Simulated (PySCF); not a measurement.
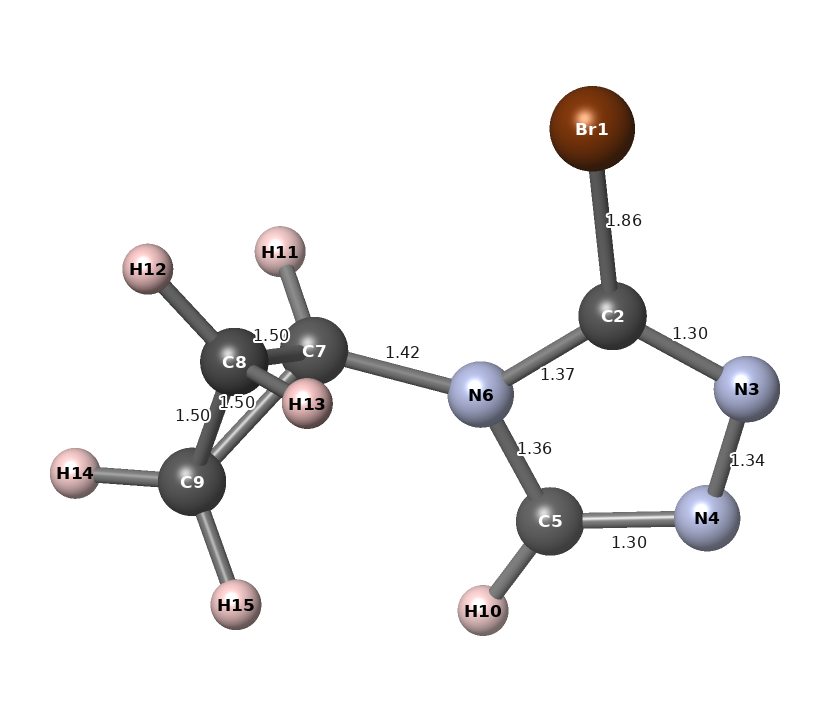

Bond lengths are marked in Å; every bond is drawn as one stick. The computed structure is the end point of a GFN2-xTB optimisation. No frequency run is at hand to confirm it as a minimum.

Question: Which of the marked bonds are single, double, triple or aromatic?

Answer: Br1–C2 single; C2–N3 aromatic; C2–N6 aromatic; N3–N4 aromatic; N4–C5 aromatic; C5–N6 aromatic; N6–C7 single; C7–C8 single; C7–C9 single; C8–C9 single.

Question: Give the structure as SMILES.

Answer: Brc1nncn1C1CC1

Run time: the TDDFT CAM-B3LYP/def2-SVPD run behind this (15 atoms in its input) needed 3.2 min on one thread (processor not recorded).
